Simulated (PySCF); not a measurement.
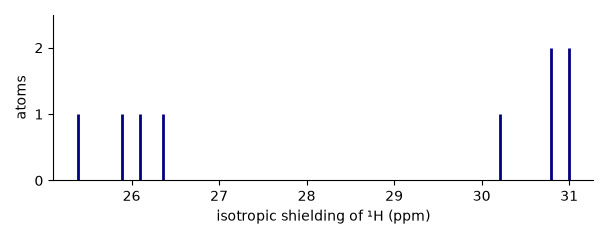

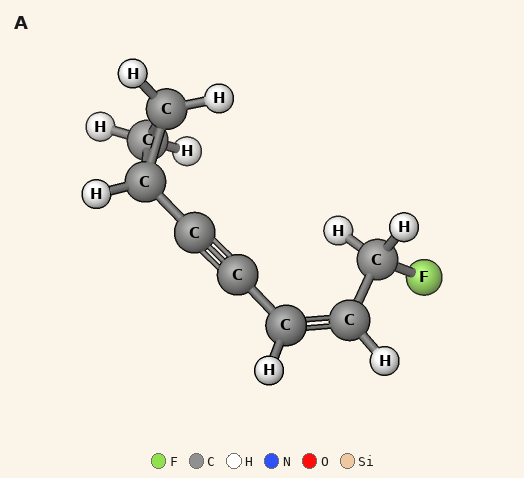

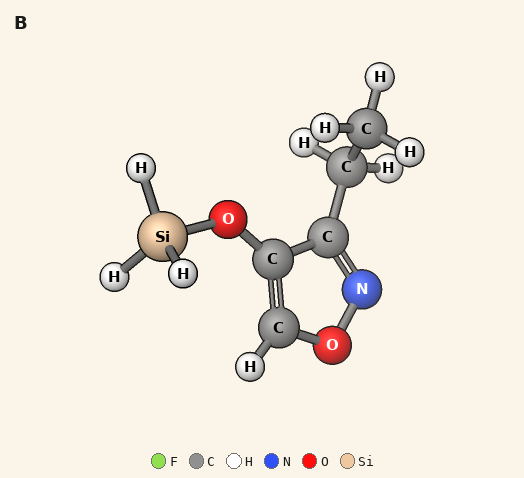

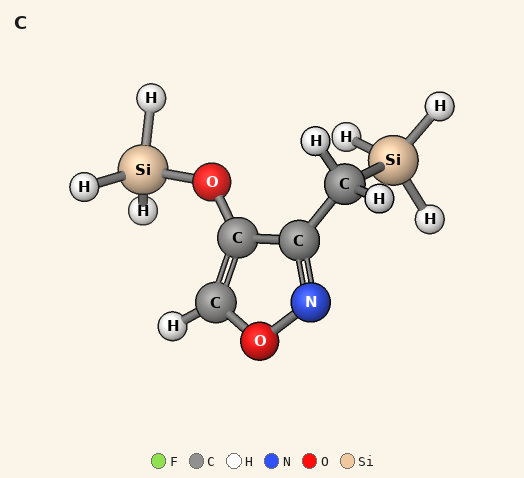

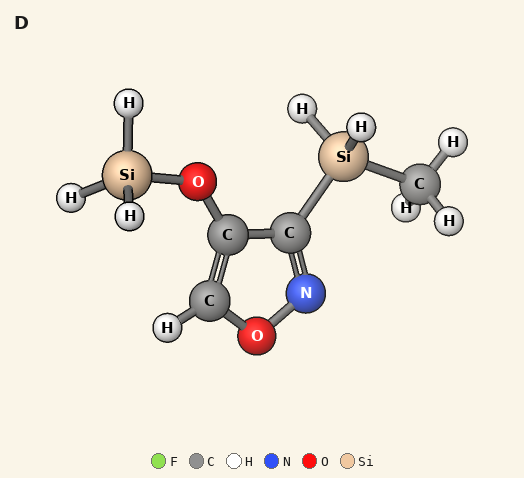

The sticks are computed shieldings of one of the molecules, for one fixed geometry (GFN2-xTB) without averaging over rotations. Low shielding means a high chemical shift. Method: GIAO PBE0/pcSseg-1 NMR shielding, non-relativistic, gas phase (PySCF 2.14.0).

Which molecule gives this pattern?

Answer. A, `FC/C=C\C#CC1CC1`. Its 9 H atoms give lines at 25.38, 25.90, 26.09, 26.36, 30.21, 30.80 (2 atoms), 31.00 (2 atoms) ppm.

The geometry is semi-empirical. Around Si such bond lengths and angles can be off by a tenth of an ångström or more and by several degrees, and values that hang on the shape move with them.

Run times: 4 timed runs behind this (PBE0/pcSseg-1 NMR shielding; inputs of 18 atoms) needed 60 to 79 s of wall time each, on one thread of Arm Neoverse N1. The hosts were shared with other jobs.
